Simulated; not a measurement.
```sh
dft run in.yaml --threads 2 --pin off --events-out ev --progress --plain --max-ram 4352MiB
```

```yaml
crystal:
  periodic: [false, false, false]
  atoms:
    - {symbol: C, position_ang: [0.697912, -0.769095, 0.653086]}
    - {symbol: Si, position_ang: [1.663782, -1.818302, 1.514978]}
    - {symbol: Sn, position_ang: [-0.411574, 0.449946, -0.375152]}
    - {symbol: H, position_ang: [-1.780756, 0.002770, -1.290837]}
    - {symbol: H, position_ang: [-0.169364, 2.134680, -0.502077]}
basis:
  gaussian: {orbitals: def2-TZVPP}
hamiltonian: {xc: pbe, dispersion: d4}
```

Work out the structure from the coordinates.

The molecule is CH₂SiSn. All atoms lie on one plane. Coordination: 1 C linear; 1 Sn trigonal planar.

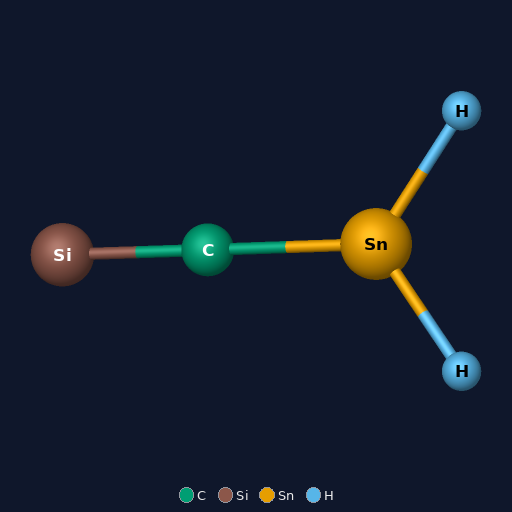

The PBE-D4/def2-TZVPP run behind this (5 atoms in its input) took 1.5 s of wall time on 2 threads of Arm Neoverse V2. The host was shared with other jobs. The program was a development build.
